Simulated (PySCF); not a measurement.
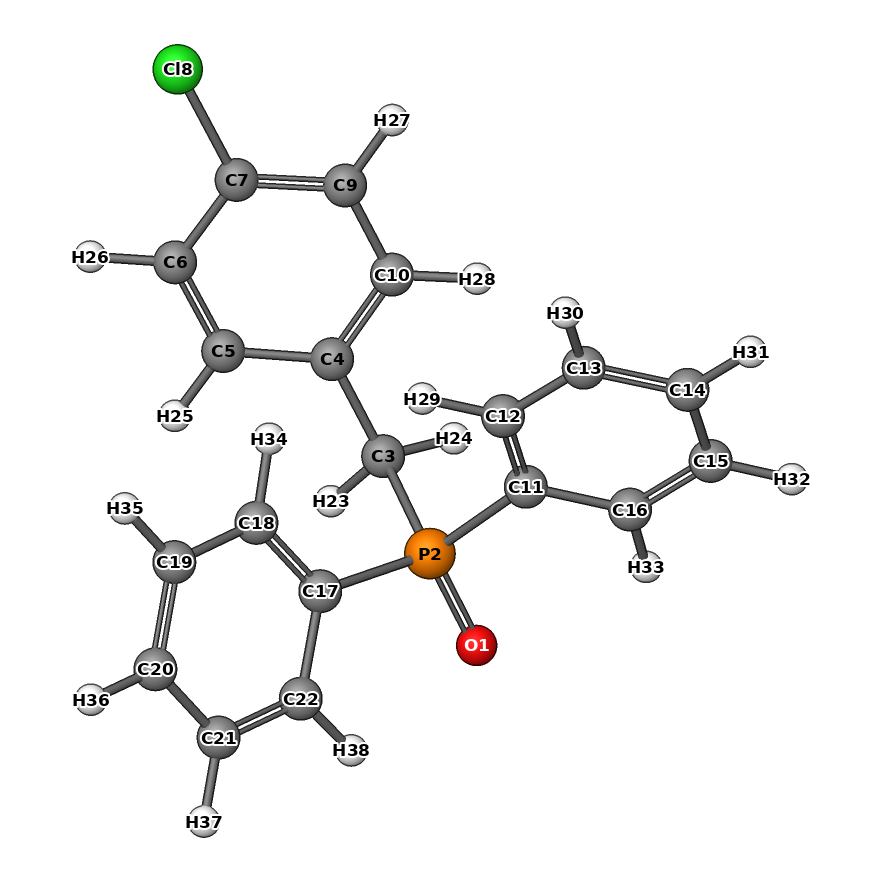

The questions are on isotropic NMR shieldings of the C atoms. The geometry was computed by an optimisation with PBE0-D3(BJ)/def2-SVP. No frequency run is at hand to confirm it as a minimum. Method: GIAO PBE0/pcSseg-1 NMR shielding, non-relativistic, IEF-PCM chloroform (PySCF 2.14.0).

**Which C atom is the most shielded (lowest chemical shift)?**

C3 (139.3 ppm).

**Which C atom is the least shielded (highest chemical shift)?**

C7 (40.9 ppm).

**How wide is the range of C shifts?**

98.4 ppm.

List the isotropic NMR shieldings of the C atoms.

```csv
atom,σ (ppm)
C3,139.3
C4,48.2
C5,44.6
C6,49.7
C7,40.9
C9,49.9
C10,45.4
C11,46.7
C12,46.4
C13,51.8
C14,46.4
C15,49.7
C16,46.0
C17,47.1
C18,46.6
C19,51.7
C20,46.4
C21,50.0
C22,45.2
```

Run time: the PBE0/pcSseg-1 NMR shielding run behind this (38 atoms in its input) took 37 s (wall time) on 4 threads of Arm Neoverse V1, with a peak memory of 2.7 GiB. The host was shared with other jobs, which can slow a run.
